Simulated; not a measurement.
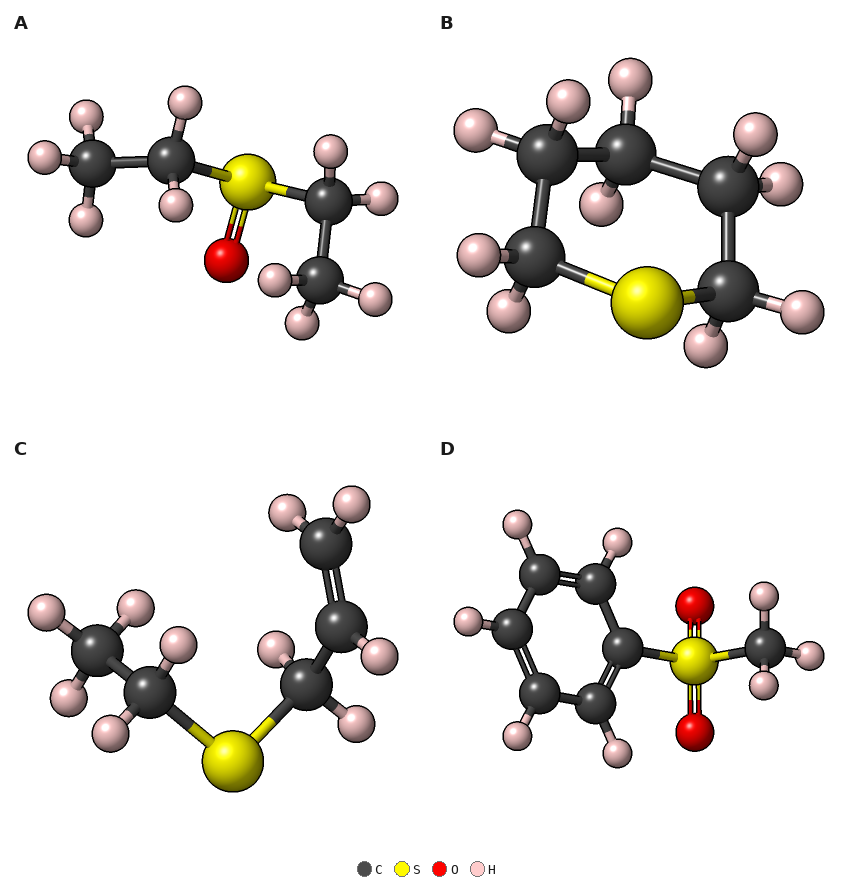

Simulated data, not a measurement (program: the program).

> Which panel belongs to which SMILES?
(1) CS(=O)(=O)c1ccccc1
(2) C1CCSCC1
(3) C=CCSCC
(4) CCS(=O)CC

A is (4), B is (2), C is (3), D is (1).

Cost: 4 timed runs behind this needed 6 to 31 s of wall time each, on 2 to 4 threads of AMD EPYC 7R13, plus one NVIDIA H100 GPU for 3 of the runs. Shared hosts and GPUs; development build.
